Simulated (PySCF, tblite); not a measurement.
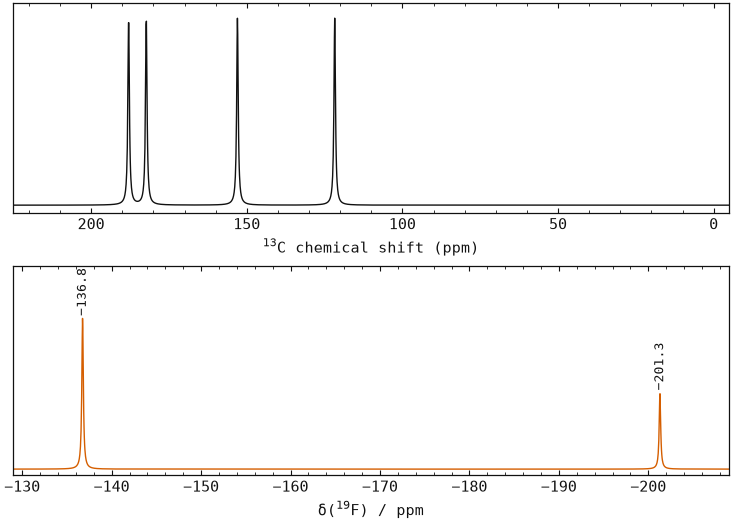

GIAO shifts, PBE0/pcSseg-1 with PySCF, at a GFN2-xTB geometry (a minimum by its frequencies), against TMS for ¹³C and CFCl₃ for ¹⁹F computed at the same level (¹⁹F: this reference is a hard case for the method, so all values can be off together by tens of ppm, and differences between signals are safer). Gas phase, fully decoupled, line heights follow the number of nuclei, widths are arbitrary (no quadrupolar broadening); values of one conformer, averaged over methyl-type rotors and exact or near symmetry; other conformers aren't averaged in.

### Which structure fits the spectrum?
A. C₄H₄FGaO₄, SMILES O=COC1=C(F)C=[O+][GaH2-][O]1, singlet
B. C₄H₄F₃GaO₂, SMILES FC1=C(C(F)F)[O][GaH2-][O+]=C1, singlet
C. C₆H₈FGaO₂, SMILES C=C(C)C1=C(F)C=[O+][GaH2-][O]1, singlet
D. C₅H₈FGaO₃, SMILES CCOC1=C(F)C=[O+][GaH2-][O]1, singlet

Option B. Its ¹³C signals: 187.9 (1 C), 182.3 (1 C), 153.0 (1 C), 121.7 (1 C) ppm. Its ¹⁹F signals: −136.8 (2 F), −201.3 (1 F) ppm.

Caveats: the tight-binding geometry is rougher than a DFT one and adds to the error; relativity, spin-orbit coupling included, is left out, which matters for Ga nuclei and their neighbours.

Wall-clock times with 14 to 18 atoms in the input: PBE0/pcSseg-1 NMR shielding in PySCF (4 runs), 54 to 72 s each. They ran on one thread of Arm Neoverse V1. Each time covers all that its run computed. The hosts were shared, so the times are rough.
